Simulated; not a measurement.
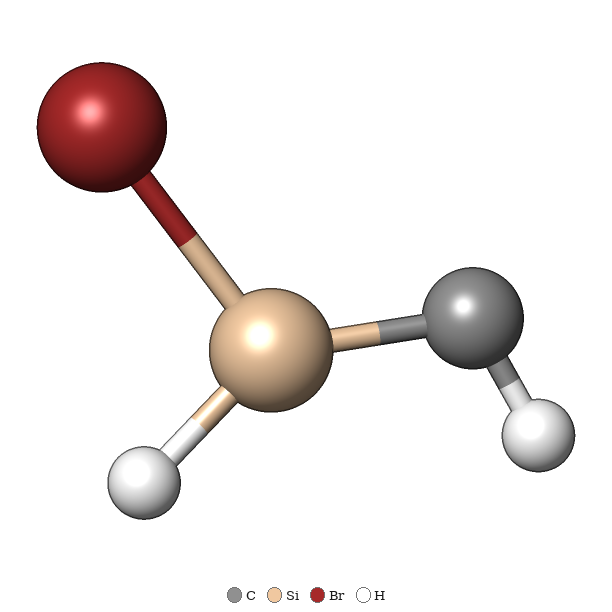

State: charge −1, singlet. The geometry was computed by an optimisation with PBE0-D4/def2-TZVPD. No frequency run is at hand to confirm it as a minimum. Method: RKS PBE0-D4/def2-TZVPPD.

What does the calculation give?

The species is CH2BrSi(-).
- HOMO energy (Kohn–Sham orbital): −0.81 eV

Time and hardware: a run of the PBE0-D4/def2-TZVPPD calculation behind this (5 atoms in its input) took 1.7 s (wall time) on 2 threads of Intel Xeon 6975P-C. The host was shared, so the time is rough. The program was a development build.
